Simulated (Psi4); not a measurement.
## Excited-state calculation of GaBH₃ClO

The run: excited-state calculation of GaBH₃ClO. Method and program: TDA (BHLYP)/cc-pVDZ, RKS (Psi4 1.11).

The geometry comes from this level: PBE0-D4/def2-TZVP.

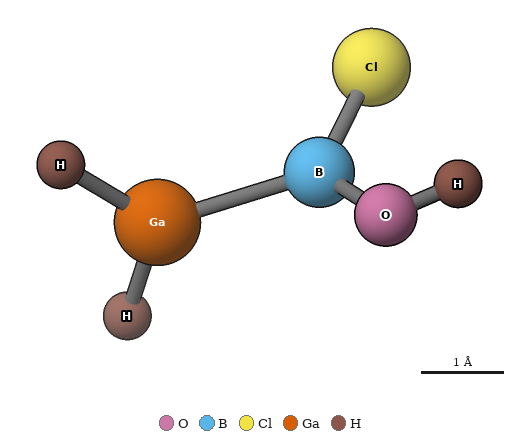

Figure 1. The structure as given in the input (ball-and-stick view, seen at a tilt). Sticks mark near contacts. Bond lengths as drawn: B–Cl 1.79 Å, B–Ga 2.09 Å, B–O 1.34 Å, Ga–H 1.57 Å and H–O 0.97 Å.

### Summary

| quantity | value |
| --- | --- |
| outcome | converged |
| total energy | −2486.900773 hartree |
| basis functions | 88 |
| HOMO | −8.65 eV |
| LUMO | −0.93 eV |
| dipole moment | 1.53 D |
| lowest excitation | 4.80 eV |
| hardware | 1 thread of Intel Xeon @ 2.50GHz (Skylake/Cascade Lake), 96 GiB of memory available, shared host |
| wall time | 1.7 min |
| peak memory | 0.98 GiB |

### Input file (job.dat)
```python
memory 1600 mb

molecule m {
  0 1
  O     -1.59776344    -2.32266238     1.75196509
  B     -0.06028226    -1.25647890     0.03382610
  Cl     1.69886379    -3.28094250    -2.02295182
  Ga     0.38248057     2.65733288    -0.36055974
  H     -1.60796796    -4.14662604     1.71190290
  H     -1.30636767     4.21881357    -2.24140416
  H      2.49065903     4.13075234     1.12722163
  units bohr
  symmetry c1
}

set globals {
  basis                cc-pVDZ
  reference            rks
  puream               true
  scf_type             pk
  dft_radial_points    99
  dft_spherical_points 590
  save_jk              true
}

from psi4.driver.procrouting.response.scf_response import tdscf_excitations
e_tot, wfn = energy("bhhlyp", return_wfn=True)
states = tdscf_excitations(wfn, states=5, tda=True)
print_variables()
```

Command:
```bash
psi4 -i job.dat -o job.out -n 1
```

### Log
```
Psi4 1.11 release

   => Loading Basis Set <=

    Name: CC-PVDZ
    Role: ORBITAL
    Keyword: BASIS

         ---------------------------------------------------------
                                   SCF
                              RKS Reference
                        1 Threads,   1525 MiB Core
         ---------------------------------------------------------

  ==> Geometry <==

    Molecular point group: c1
    Full point group: C1

    Geometry (in Bohr), charge = 0, multiplicity = 1:

       Center              X                  Y                   Z               Mass
    ------------   -----------------  -----------------  -----------------  -----------------
         O           -2.039238397142    -2.484543623019     2.249229910516    15.994914619570
         B           -0.501757217142    -1.418360143019     0.531090920516    11.009305360000
         CL           1.257388832858    -3.442823743019    -1.525686999484    34.968852682000
         GA          -0.058994387142     2.495451636981     0.136705080516    68.925573500000
         H           -2.049442917142    -4.308507283019     2.209167720516     1.007825032230
         H           -1.747842627142     4.056932326981    -1.744139339484     1.007825032230
         H            2.049184072858     3.968871096981     1.624486450516     1.007825032230

  Running in c1 symmetry.

  Rotational constants: A =      0.20404  B =      0.05747  C =      0.04573 [cm^-1]
  Rotational constants: A =   6116.87609  B =   1723.04180  C =   1370.87887 [MHz]
  Nuclear repulsion =  275.852652696018652

  Charge       = 0
  Multiplicity = 1
  Electrons    = 64
  Nalpha       = 32
  Nbeta        = 32

  ==> Algorithm <==

  SCF Algorithm Type is PK.
  DIIS enabled.
  MOM disabled.
  Fractional occupation disabled.
  Guess Type is SAD.
  Energy threshold   = 1.00e-06
  Density threshold  = 1.00e-06
  Integral threshold = 1.00e-12

  ==> Primary Basis <==

  Basis Set: CC-PVDZ
    Blend: CC-PVDZ
    Number of shells: 40
    Number of basis functions: 88
    Number of Cartesian functions: 93
    Spherical Harmonics?: true
    Max angular momentum: 2

  ==> DFT Potential <==

   => LibXC <=

    Version 7.1.2

   => Composite Functional: BHANDHLYP <=

    BHandHLYP Hyb-GGA Exchange-Correlation Functional

    Defined through Gaussian implementation.

    Deriv               =              1
    GGA                 =           TRUE
    Meta                =          FALSE

    Exchange Hybrid     =           TRUE
    MP2 Hybrid          =          FALSE

   => Exchange Functionals <=

    0.5000         Becke 88

   => Exact (HF) Exchange <=

    0.5000               HF

   => Correlation Functionals <=

    1.0000   Lee, Yang & Parr

   => LibXC Density Thresholds  <==

    XC_HYB_GGA_XC_BHANDHLYP:  1.00E-15

   => Molecular Quadrature <=

    Radial Scheme          =       TREUTLER
    Pruning Scheme         =           NONE
    Nuclear Scheme         =       TREUTLER

    Blocking Scheme        =         OCTREE
    BS radius alpha        =              1
    Pruning alpha          =              1
    Radial Points          =             99
    Spherical Points       =            590
    Total Points           =         388435
    Total Blocks           =           2818
    Max Points             =            256
    Max Functions          =             88
    Weights Tolerance      =       1.00E-15

  ==> Integral Setup <==

  Using in-core PK algorithm.
   Calculation information:
      Number of atoms:                   7
      Number of AO shells:              40
      Number of primitives:            199
      Number of atomic orbitals:        93
      Number of basis functions:        88

      Integral cutoff                 1.00e-12
      Number of threads:                 1

  Performing in-core PK
  Using 15338972 doubles for integral storage.
  We computed 319066 shell quartets total.
  Whereas there are 336610 unique shell quartets.

  ==> DiskJK: Disk-Based J/K Matrices <==

    J tasked:                  Yes
    K tasked:                  Yes
    wK tasked:                  No
    Memory [MiB]:              457
    Schwarz Cutoff:          1E-12

  Cached 50.0% of DFT collocation blocks in 0.397 [GiB].

  Minimum eigenvalue in the overlap matrix is 8.0549080583E-03.
  Reciprocal condition number of the overlap matrix is 1.8996730605E-03.
    Using symmetric orthogonalization.

  ==> Pre-Iterations <==

  SCF Guess: Superposition of Atomic Densities via on-the-fly atomic UHF (no occupation information).

   -------------------------
    Irrep   Nso     Nmo
   -------------------------
     A         88      88
   -------------------------
    Total      88      88
   -------------------------

  ==> Iterations <==

                        Total Energy        Delta E     RMS |[F,P]|

   @RKS iter SAD: -2482.50269531547929   -2.48250e+03   0.00000e+00
   @RKS iter   1: -2486.10393863898662   -3.60124e+00   1.29668e-02 ADIIS/DIIS
   @RKS iter   2: -2486.47505976629100   -3.71121e-01   1.22529e-02 ADIIS/DIIS
   @RKS iter   3: -2486.89455341285975   -4.19494e-01   1.40552e-03 ADIIS/DIIS
   @RKS iter   4: -2486.89826274824600   -3.70934e-03   9.26873e-04 ADIIS/DIIS
   @RKS iter   5: -2486.90075936436324   -2.49662e-03   4.88259e-05 DIIS
   @RKS iter   6: -2486.90077189244403   -1.25281e-05   1.57345e-05 DIIS
   @RKS iter   7: -2486.90077323878995   -1.34635e-06   3.31589e-06 DIIS
   @RKS iter   8: -2486.90077332941019   -9.06202e-08   1.16213e-06 DIIS
   @RKS iter   9: -2486.90077333759609   -8.18591e-09   2.75970e-07 DIIS
  Energy and wave function converged.

  ==> Post-Iterations <==

   Electrons on quadrature grid:
      Ntotal   =   63.9999998857 ; deviation = -1.143e-07

    Orbital Energies [Eh]
    ---------------------

    Doubly Occupied:

       1A   -375.004256     2A   -102.802661     3A    -46.825554
       4A    -41.419232     5A    -41.415756     6A    -41.415575
       7A    -19.733547     8A     -9.882029     9A     -7.530857
      10A     -7.527121    11A     -7.526378    12A     -7.165003
      13A     -5.865113    14A     -4.080936    15A     -4.070914
      16A     -4.070322    17A     -1.195042    18A     -0.997310
      19A     -0.992329    20A     -0.992308    21A     -0.986432
      22A     -0.985439    23A     -0.944296    24A     -0.670466
      25A     -0.549066    26A     -0.523330    27A     -0.471869
      28A     -0.463714    29A     -0.392015    30A     -0.391726
      31A     -0.351460    32A     -0.317835

    Virtual:

      33A     -0.034064    34A      0.019892    35A      0.088743
      36A      0.092515    37A      0.108543    38A      0.159498
      39A      0.164939    40A      0.204919    41A      0.235142
      42A      0.278176    43A      0.290724    44A      0.311771
      45A      0.358979    46A      0.366398    47A      0.371324
      48A      0.465502    49A      0.472866    50A      0.516978
      51A      0.525913    52A      0.564375    53A      0.604312
      54A      0.616565    55A      0.624856    56A      0.663183
      57A      0.698125    58A      0.709418    59A      0.763100
      60A      0.783532    61A      0.836838    62A      0.911325
      63A      0.919180    64A      0.928696    65A      0.997700
      66A      1.066307    67A      1.071715    68A      1.080128
      69A      1.159128    70A      1.221259    71A      1.334910
      72A      1.422331    73A      1.444836    74A      1.474974
      75A      1.524284    76A      1.563471    77A      1.564578
      78A      1.710419    79A      1.743986    80A      1.892909
      81A      1.983140    82A      1.984122    83A      2.220500
      84A      2.924014    85A      3.030973    86A      3.102953
      87A      3.341284    88A      3.749122

    Final Occupation by Irrep:
              A
    DOCC [    32 ]
    NA   [    32 ]
    NB   [    32 ]

  @RKS Final Energy: -2486.90077333759609

   => Energetics <=

    Nuclear Repulsion Energy =            275.8526526960186516
    One-Electron Energy =               -4007.8145028078542964
    Two-Electron Energy =                1305.0106191480160760
    DFT Exchange-Correlation Energy =     -59.9495423737762252
    Empirical Dispersion Energy =           0.0000000000000000
    VV10 Nonlocal Energy =                  0.0000000000000000
    Total Energy =                      -2486.9007733375956377

Computation Completed

Properties will be evaluated at   0.000000,   0.000000,   0.000000 [a0]

Properties computed using the SCF density matrix

 Multipole Moments:

 ------------------------------------------------------------------------------------
     Multipole            Electronic (a.u.)      Nuclear  (a.u.)        Total (a.u.)
 ------------------------------------------------------------------------------------

 L = 1.  Multiply by 2.5417464519 to convert [e a0] to [Debye]
 Dipole X            :          0.7620421           -1.0240106           -0.2619685
 Dipole Y            :          3.9583788           -4.4198564           -0.4614777
 Dipole Z            :         -0.7551543            1.0399872            0.2848330
 Magnitude           :                                                    0.6022615

 ------------------------------------------------------------------------------------

	total time  =         57 seconds =       0.95 minutes

******************************************************************************************
**********                               WARNING                                **********
**********       The names of excited state variables changed between 1.5       **********
**********     and 1.6. For a quick solution, remove the symmetry specifier     **********
**********   from the variable name. For full details, see 'Notes on Psivars'   **********
**********                        in the documentation.                         **********
******************************************************************************************

         ---------------------------------------------------------
                         TDSCF excitation energies
         ---------------------------------------------------------

  ==> Options <==

     Residual threshold  : 1.0000e-04
     Initial guess       : denominators
     Reference           : RHF
     Solver type         : TDA (Davidson)

  ==> Requested Excitations <==

      5 singlet states with A symmetry

  ==> Seeking the lowest 5 singlet states with A symmetry

                         Generalized Davidson Solver

  ==> Options <==

    Max number of iterations        = 60
    Eigenvector tolerance           = 1.0000e-04
    Max number of expansion vectors = 1000

  => Iterations <=
                           Max[D[value]]     Max[|R|]   # vectors
  DavidsonSolver iter   1:   2.80473e-01  6.94998e-02     20
  DavidsonSolver iter   2:   7.95635e-03  1.72383e-02     25
  DavidsonSolver iter   3:   3.92139e-04  3.20497e-03     30
  DavidsonSolver iter   4:   2.18392e-05  1.05784e-03     35
  DavidsonSolver iter   5:   1.83874e-06  3.10140e-04     40
  DavidsonSolver iter   6:   1.29616e-07  8.18047e-05     42      Converged

******************************************************************************************
**********                               WARNING                                **********
**********  Length-gauge rotatory strengths are **NOT** gauge-origin invariant  **********
******************************************************************************************

                                    Excitation Energy         Total Energy        Oscillator Strength             Rotatory Strength
     #   Sym: GS->ES (Trans)        au              eV              au          au (length)    au (velocity)    au (length)    au (velocity)
    ---- -------------------- --------------- --------------- --------------- --------------- --------------- --------------- ---------------
     1        A->A (1 A)       0.17625         4.79589        -2486.72453      0.0055          0.0021          0.0006         -0.0003
     2        A->A (1 A)       0.20157         5.48494        -2486.69921      0.0000          0.0000         -0.0008         -0.0003
     3        A->A (1 A)       0.22299         6.06774        -2486.67779      0.0527          0.0009         -0.0015         -0.0001
     4        A->A (1 A)       0.27735         7.54710        -2486.62342      0.0061          0.0009         -0.0024         -0.0048
     5        A->A (1 A)       0.27777         7.55856        -2486.62300      0.0025          0.0071          0.0038          0.0051

Contributing excitations
Only contributions with abs(coeff) > 1.00e-01 will be printed:

Excited State    1 (1 A):   0.17625 au   258.52 nm f = 0.0055
  Sums of squares: Xssq =  1.000000e+00
     32a  ->  33a    -0.987445 (97.505%)

Excited State    2 (1 A):   0.20157 au   226.04 nm f = 0.0000
  Sums of squares: Xssq =  1.000000e+00
     31a  ->  33a    -0.995914 (99.185%)

Excited State    3 (1 A):   0.22299 au   204.33 nm f = 0.0527
  Sums of squares: Xssq =  1.000000e+00
     32a  ->  34a     0.977035 (95.460%)
     32a  ->  38a     0.100281 ( 1.006%)

Excited State    4 (1 A):   0.27735 au   164.28 nm f = 0.0061
  Sums of squares: Xssq =  1.000000e+00
     29a  ->  33a     0.962953 (92.728%)
     30a  ->  33a    -0.120168 ( 1.444%)
     30a  ->  34a     0.149792 ( 2.244%)
     32a  ->  36a     0.105050 ( 1.104%)

Excited State    5 (1 A):   0.27777 au   164.03 nm f = 0.0025
  Sums of squares: Xssq =  1.000000e+00
     29a  ->  33a    -0.119250 ( 1.422%)
     30a  ->  33a    -0.983770 (96.780%)

******************************************************************************************
**********                               WARNING                                **********
**********       The names of excited state variables changed between 1.5       **********
**********     and 1.6. For a quick solution, remove the symmetry specifier     **********
**********   from the variable name. For full details, see 'Notes on Psivars'   **********
**********                        in the documentation.                         **********
******************************************************************************************

  Variable Map:
  ----------------------------------------------------------------------------
  "CURRENT ENERGY"              =>   -2486.900773337596
  "CURRENT REFERENCE ENERGY"    =>   -2486.900773337596
  "DD SOLVATION ENERGY"         =>       0.000000000000
  "DFT FUNCTIONAL TOTAL ENERGY" =>   -2486.900773337596
  "DFT TOTAL ENERGY"            =>   -2486.900773337596
  "DFT VV10 ENERGY"             =>       0.000000000000
  "DFT XC ENERGY"               =>     -59.949542373776
  "GRID ELECTRONS ALPHA"        =>      31.999999942861
  "GRID ELECTRONS BETA"         =>      31.999999942861
  "GRID ELECTRONS TOTAL"        =>      63.999999885723
  "NUCLEAR REPULSION ENERGY"    =>     275.852652696019
  "ONE-ELECTRON ENERGY"         =>   -4007.814502807854
  "PCM POLARIZATION ENERGY"     =>       0.000000000000
  "PE ENERGY"                   =>       0.000000000000
  "SCF ITERATION ENERGY"        =>   -2486.900773337596
  "SCF ITERATIONS"              =>       9.000000000000
  "SCF TOTAL ENERGY"            =>   -2486.900773337596
  "TWO-ELECTRON ENERGY"         =>    1305.010619148016
  "XC GRID RADIAL POINTS"       =>      99.000000000000
  "XC GRID SPHERICAL POINTS"    =>     590.000000000000
  "XC GRID TOTAL POINTS"        =>  388435.000000000000

  Array Variable Map:
  ----------------------------------------------------------------------------
  "CURRENT DIPOLE"              =>      -0.261968482700 ... 0.284832962419 1 by 3
  "SCF DIPOLE"                  =>      -0.261968482700 ... 0.284832962419 1 by 3
  "SCF TOTAL ENERGIES"          =>   -2482.502695315479 ... -2486.900773337596 1 by 10

    Psi4 run time: 0:01:37.29
```

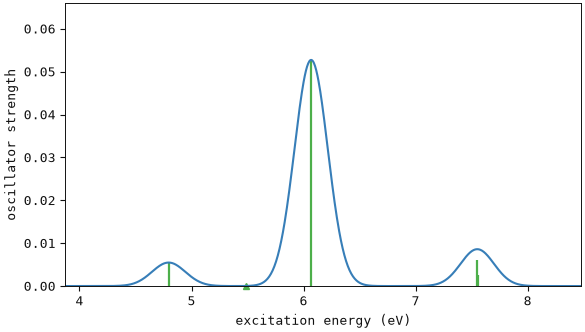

Figure 2. Computed excitations as sticks (degenerate states added up, dark ones marked on the axis), with a Gaussian envelope of 0.35 eV full width at half maximum, scaled to the tallest. Of the 5 states the lowest lies at 4.80 eV (f = 0.005); the strongest line is at 6.07 eV, or 204 nm (f = 0.053).

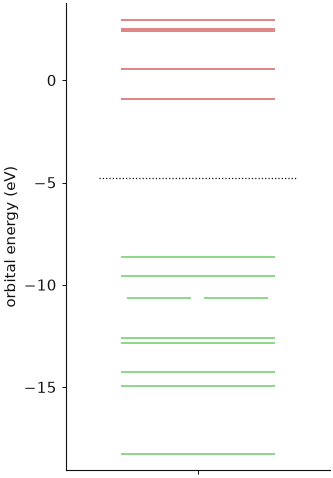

Figure 3. Orbital energies near the frontier; the dotted line parts filled from empty levels, and levels within 0.02 eV of each other stand side by side. Highest filled −8.65 eV, lowest empty −0.93 eV, 7.72 eV apart.
